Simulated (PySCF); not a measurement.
```xyz
22

C    -2.2860   -1.1623   -0.5501
C    -1.3564   -0.1108    0.0439
C    -1.4634    1.2149   -0.7006
C     0.0922   -0.6333    0.1235
C     1.0391    0.3177    0.8125
C     2.1668    0.7123    0.2039
C     2.4910    0.1873   -1.1701
Si    1.0213   -0.9682   -1.5192
H    -2.0352   -1.3627   -1.6052
H    -3.3356   -0.8313   -0.5178
H    -2.2158   -2.1155   -0.0031
H    -1.6836    0.0705    1.0861
H    -0.7991    1.9760   -0.2642
H    -2.4934    1.6025   -0.6678
H    -1.1889    1.1005   -1.7623
H     0.0604   -1.5793    0.6967
H     0.7828    0.6859    1.8140
H     2.8567    1.4071    0.6969
H     3.4561   -0.3478   -1.1808
H     2.5885    1.0044   -1.9057
H     0.2657   -0.6026   -2.7572
H     1.4322   -2.4006   -1.6498
```

Geometry: PBE0-D3(BJ)/def2-SVP.

Level of theory: PBE0/pcSseg-1, SCF density, gas phase, non-relativistic (PySCF).

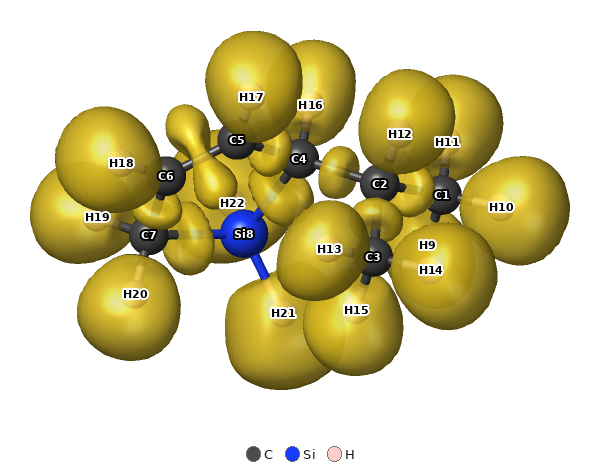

C7H14Si. Isosurface of the ELF at 0.8 (yellow), seen from one side. Only the valence region is drawn (cores and ρ < 0.01 e/Å³ removed).

Question: Where are the electrons localised?

Answer: At this value the surface marks out six regions between bonded C–C atoms (shared pairs), two regions between bonded C–Si atoms (shared pairs) and 14 regions around hydrogen nuclei.

Values along some short contacts:
C–C (1.34 Å): the ELF peaks at about 0.95 between the atoms: a multiple bond. C–Si (1.90 Å): the ELF peaks at about 0.95 between the atoms (a covalent bond).

The PBE0/pcSseg-1 NMR shielding run behind this (22 atoms in its input) took 30 s on one thread of AMD EPYC 9R45, with a peak memory of 0.95 GiB. The host was shared with other jobs.
